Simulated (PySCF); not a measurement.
# C2H7BBrN: a tour of settings

Which settings matter for C2H7BBrN (`CCNBBr`), and how do bad ones show?

Computed with PySCF 2.14.0, with density-fitted response routines of our own, on a single molecule in the gas phase. Atoms are numbered from 0 throughout.

## Step 1: Starting geometry

12 atoms, charge 0, multiplicity 1; geometry from: GFN2-xTB.

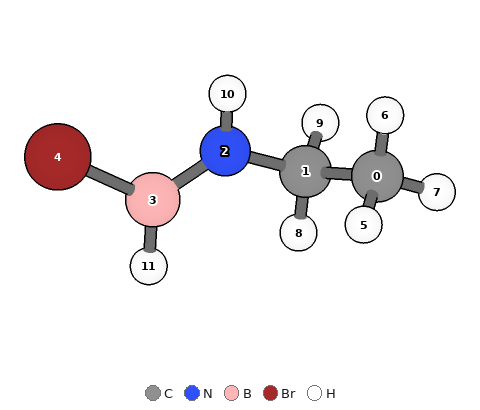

As it starts; carbon grey, nitrogen blue, boron pink, bromine red, hydrogen white, atoms numbered; sticks join atoms by distance.

## Step 2: Nuclear shieldings: PBE0/pcSseg-1

What the job is given:

```
{"job": {"kind": "nmr", "xc": "PBE0", "basis": "pcSseg-1"}, "charge": 0, "multiplicity": 1}
C     -1.637404    -0.193980     0.121164
C     -0.335238    -0.284570    -0.669367
N      0.815878    -0.230664     0.207473
B      1.805930     0.722461     0.245521
Br     3.170538     0.550311     1.541170
H     -1.673402     0.737536     0.681315
H     -1.718616    -1.023021     0.821358
H     -2.486238    -0.228830    -0.555686
H     -0.265115     0.545791    -1.374961
H     -0.313625    -1.222749    -1.237131
H      0.817466    -0.996094     0.870742
H      1.821025     1.623122    -0.501107
```

Level: GIAO PBE0/pcSseg-1 NMR shielding, non-relativistic, gas phase.

Started as:

```bash
> OMP_NUM_THREADS=1 python probes_run.py task.json out
```

This one command runs all jobs of the session in turn.

Log:

```text
coarse grid: 45296 points
cycle   1  E = -2733.4385957026  dE = -7.702e-01  |g| = 7.431e-01  |ddm| = 2.979e+00
cycle   2  E = -2733.4401918330  dE = -1.596e-03  |g| = 4.735e-01  |ddm| = 5.225e-01
cycle   3  E = -2733.4653376997  dE = -2.515e-02  |g| = 1.840e-01  |ddm| = 3.729e-01
cycle   4  E = -2733.4723886544  dE = -7.051e-03  |g| = 4.274e-02  |ddm| = 1.495e-01
cycle   5  E = -2733.4727388407  dE = -3.502e-04  |g| = 8.893e-03  |ddm| = 3.003e-02
cycle   6  E = -2733.4727576256  dE = -1.878e-05  |g| = 8.805e-04  |ddm| = 7.556e-03
cycle   7  E = -2733.4727577999  dE = -1.743e-07  |g| = 3.185e-04  |ddm| = 1.064e-03
final grid: 95296 points
cycle   8  E = -2733.4727610131  dE = -4.722e-08  |g| = 3.082e-04  |ddm| = 1.418e-03
cycle   9  E = -2733.4727610128  dE =  3.324e-10  |g| = 3.188e-04  |ddm| = 4.826e-04
cycle  10  E = -2733.4727610330  dE = -2.022e-08  |g| = 3.456e-05  |ddm| = 2.150e-04
cycle  11  E = -2733.4727610332  dE = -2.428e-10  |g| = 8.191e-06  |ddm| = 3.070e-05
converged SCF energy = -2733.4727610332

GIAO shielding tensors (ppm)
atom      isotropic    diamagn.    paramagn.     s11        s22        s33       span
  0 C      165.239     247.659     -82.420    148.165    161.530    186.023     37.858
  1 C      140.088     243.601    -103.513    117.832    133.056    169.377     51.545
  2 N      111.881     321.998    -210.117      4.153    153.991    177.499    173.346
  3 B       65.625     194.254    -128.629     36.070     58.555    102.250     66.180
  4 Br    2472.623    3124.356    -651.734   2024.947   2638.510   2754.411    729.465
  5 H       30.472      30.011       0.461     26.988     29.086     35.342      8.354
  6 H       30.520      29.935       0.585     26.930     28.974     35.656      8.727
  7 H       30.531      28.755       1.776     26.351     27.399     37.842     11.490
  8 H       28.339      30.463      -2.124     23.854     28.860     32.305      8.451
  9 H       28.356      29.367      -1.011     23.005     27.978     34.086     11.081
 10 H       27.221      32.754      -5.533     20.906     29.001     31.755     10.849
 11 H       26.474      29.814      -3.340     23.573     25.657     30.191      6.618
```

Wall time 15 s (1 thread of Arm Neoverse V2, shared host).

The references, computed at this level on geometries of the same kind, shield at (ppm): 1H TMS 31.72, 13C TMS 186.9, 15N NH3 267.7, 11B BF3·OEt2 100.1, 79Br HBr 2622. Their shielding less the atom's gives the shift. The references are single molecules in the gas phase, so shifts against H2O, NH3, PH3, H3PO4 or CFCl3 are not on the usual liquid scales and can be off by tens of ppm. Atoms listed in one row are averaged.

```csv
atoms,environment,σ (ppm),δ (ppm),δ scaled to CDCl3
C1,sp3 CH2 bonded to N,140.1,46.8,43.8
C0,methyl carbon,165.2,21.7,19.3
H11,"hydrogen on a boron bonded to Br, N",26.47,5.24,–
H10,"hydrogen on a nitrogen bonded to C, B",27.22,4.50,–
"H8, H9",hydrogen on an sp3 CH2 bonded to N,28.35,3.37,3.28
"H5, H6, H7",hydrogen on a methyl carbon,30.51,1.21,1.25
N2,"nitrogen bonded to C, B, H",111.9,155.8,–
B3,"boron bonded to Br, N, H",65.6,34.4,–
Br4,bromine bonded to B,2473,149,–
```

The scaled column applies a straight-line fit of computed shieldings to shifts measured in CDCl3, with any fitted terms for Cl, Br or S neighbours (root-mean-square error 0.16 ppm for H, 1.9 ppm for C).

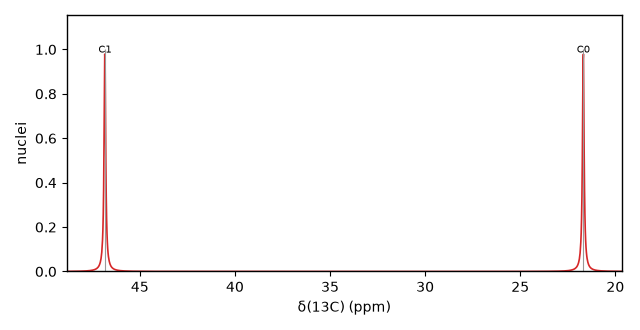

13C lines at the computed shifts, without couplings. Lines are broadened to a width of 0.10 ppm (Lorentzian).

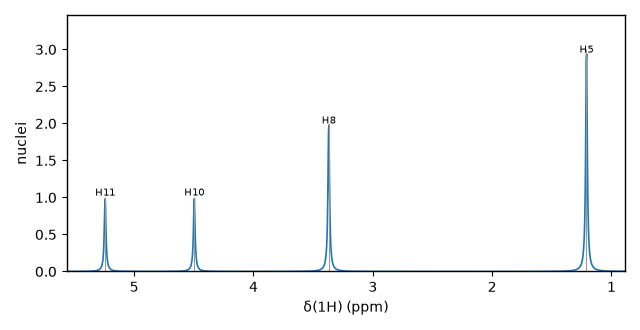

1H lines at the computed shifts, without couplings. Lines are broadened to a width of 0.02 ppm (Lorentzian).

The run also stored atomic charges by several schemes (e):

```csv
atoms,Mulliken,IAO,Hirshfeld,ESP fit
C0,-0.29,-0.43,-0.12,-0.37
C1,-0.05,-0.13,-0.01,0.44
N2,-0.48,-0.36,-0.16,-0.39
B3,0.31,-0.01,0.10,-0.01
Br4,-0.29,-0.07,-0.10,-0.14
```

ESP fit charges:

```csv
atom,value (e)
C0,-0.37
C1,0.44
N2,-0.39
B3,-0.01
Br4,-0.14
H5,0.11
H6,0.09
H7,0.08
H8,-0.03
H9,-0.05
H10,0.26
H11,0.02
```

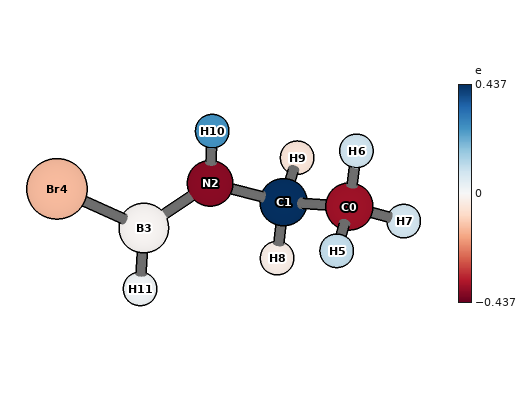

ESP fit charges, as colours on the atoms.

Mayer bond orders: C0–C1 1.05, C1–N2 0.94, N2–B3 1.37, B3–Br4 1.04.

The fields below are evaluated on a grid from the run's orbitals.

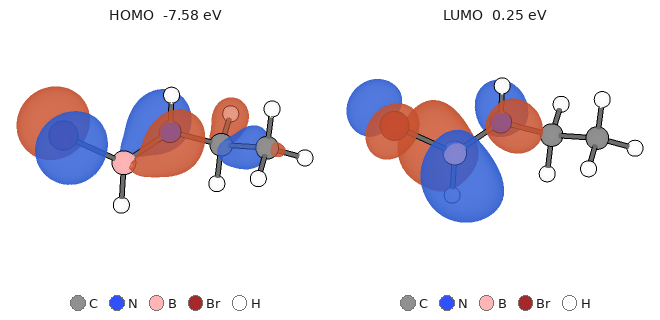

Frontier orbitals at PBE0/pcSseg-1; each surface holds 70 % of the orbital's density, blue and red mark the sign.

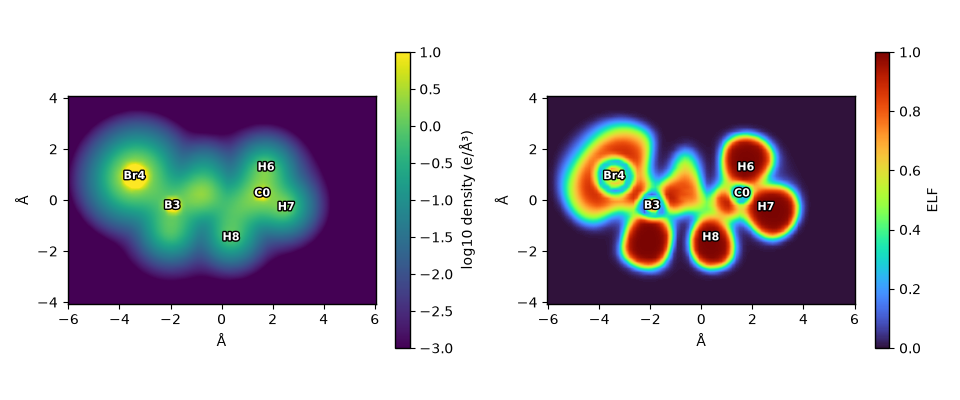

Density (left) and ELF (right) in a plane through or near 6 of the atoms.

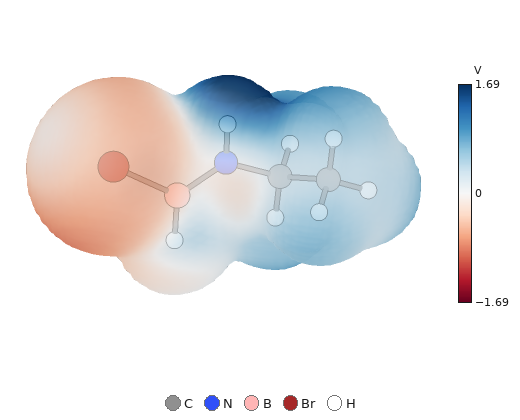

The potential that a unit positive charge feels on the 0.002 e/bohr³ surface, from -0.80 V near Br4 to 1.69 V near H10.

## Step 3: TDDFT and polarisability: PBE0/def2-SVPD

Settings changed since step 2:

```diff
@@ -1,2 +1,2 @@
-{"job": {"kind": "nmr", "xc": "PBE0", "basis": "pcSseg-1"}, "charge": 0, "multiplicity": 1}
+{"job": {"kind": "uv", "xc": "PBE0", "basis": "def2-SVPD", "nstates": 6, "ntriplets": 2}, "charge": 0, "multiplicity": 1}
 C     -1.637404    -0.193980     0.121164
```

Level: TDDFT PBE0/def2-SVPD, vertical, gas phase, core orbitals frozen in the response.

Log:

```text
coarse grid: 45296 points
cycle   1  E = -2733.3278680988  dE = -6.683e-01  |g| = 3.210e-01  |ddm| = 4.742e+00
cycle   2  E = -2733.3276680721  dE =  2.000e-04  |g| = 3.324e-01  |ddm| = 8.743e-01
cycle   3  E = -2733.3526155467  dE = -2.495e-02  |g| = 7.116e-02  |ddm| = 3.842e-01
cycle   4  E = -2733.3537360012  dE = -1.120e-03  |g| = 2.289e-02  |ddm| = 9.800e-02
cycle   5  E = -2733.3538524710  dE = -1.165e-04  |g| = 4.717e-03  |ddm| = 3.072e-02
cycle   6  E = -2733.3538574106  dE = -4.940e-06  |g| = 1.138e-03  |ddm| = 8.797e-03
final grid: 95296 points
cycle   7  E = -2733.3538542178  dE = -1.021e-07  |g| = 1.113e-03  |ddm| = 7.904e-03
cycle   8  E = -2733.3538541811  dE =  3.677e-08  |g| = 1.162e-03  |ddm| = 3.097e-03
cycle   9  E = -2733.3538544787  dE = -2.976e-07  |g| = 1.078e-04  |ddm| = 1.495e-03
cycle  10  E = -2733.3538544813  dE = -2.634e-09  |g| = 1.377e-05  |ddm| = 1.447e-04
cycle  11  E = -2733.3538544813  dE = -3.547e-11  |g| = 5.662e-06  |ddm| = 2.072e-05
converged SCF energy = -2733.3538544813

Static polarisability (au): isotropic 70.552, principal 56.903 62.588 92.166

Singlet excitations
state   eV       nm        f      main configurations
  1   6.4594    191.9   0.00006   H-1->L 0.99
  2   6.7331    184.1   0.26408   H->L 0.92
  3   6.9111    179.4   0.00087   H->L+1 0.92
  4   7.4775    165.8   0.02630   H->L+2 0.91
  5   7.4894    165.5   0.08029   H-1->L+1 0.81, H-1->L+2 0.12
  6   7.6989    161.0   0.00260   H->L+3 0.94

Triplet excitations (Tamm-Dancoff, eV): 5.3917 6.2332
```

Run time: 19 s. Hardware: 1 thread of Arm Neoverse V2, shared host.

The orbitals next to the gap, with their largest atomic shares:

```csv
orbital,eV,atoms
HOMO−3,-9.86,"Br4 40 %, B3 24 %, H11 13 %"
HOMO−2,-9.15,"Br4 47 %, B3 18 %, N2 18 %"
HOMO−1,-7.97,"Br4 80 %, B3 12 %, H11 4 %"
HOMO,-7.63,"Br4 40 %, N2 34 %, B3 9 %"
LUMO,0.04,"B3 44 %, Br4 19 %, N2 19 %"
LUMO+1,0.45,"B3 24 %, C0 16 %, Br4 10 %"
LUMO+2,0.96,"Br4 57 %, B3 24 %"
```

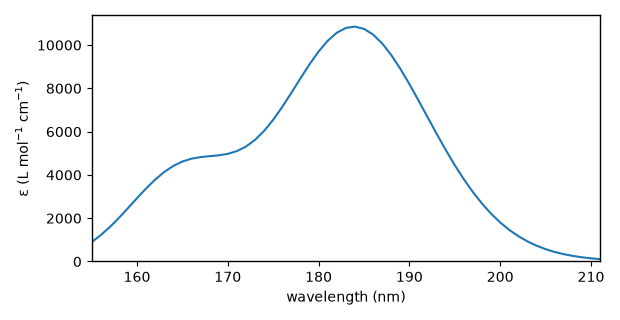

Absorption spectrum: each of the 6 states is a Gaussian band of 0.4 eV half-width at 1/e. Beyond the last state computed it falls off for lack of states.

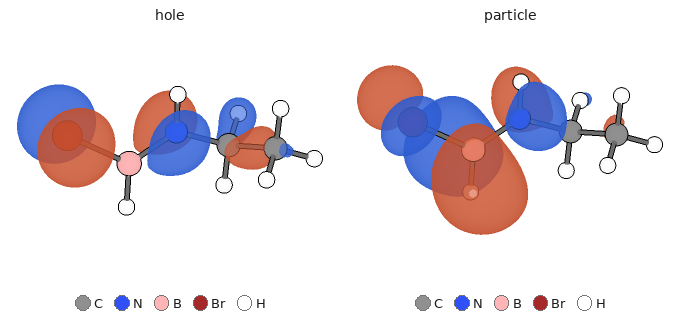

Leading natural transition orbitals of singlet state 2: the electron leaves the hole (left) for the particle orbital (right).

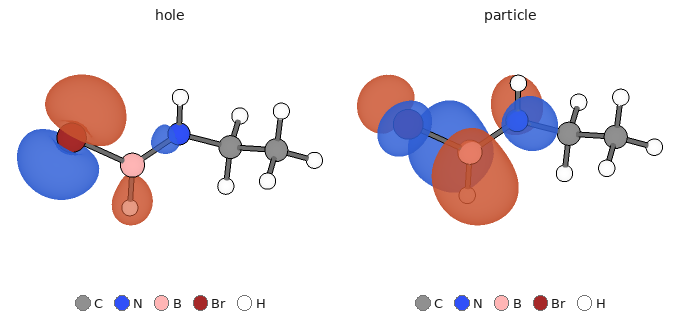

Leading natural transition orbitals of singlet state 1: the electron leaves the hole (left) for the particle orbital (right).

Further results of this job:

```csv
property,computed
dipole moment (D),3.09
polarisability (Å³),10.45
HOMO–LUMO gap (eV),7.67
−ε(HOMO) (eV),7.63
```

[end of part 1 of 2]
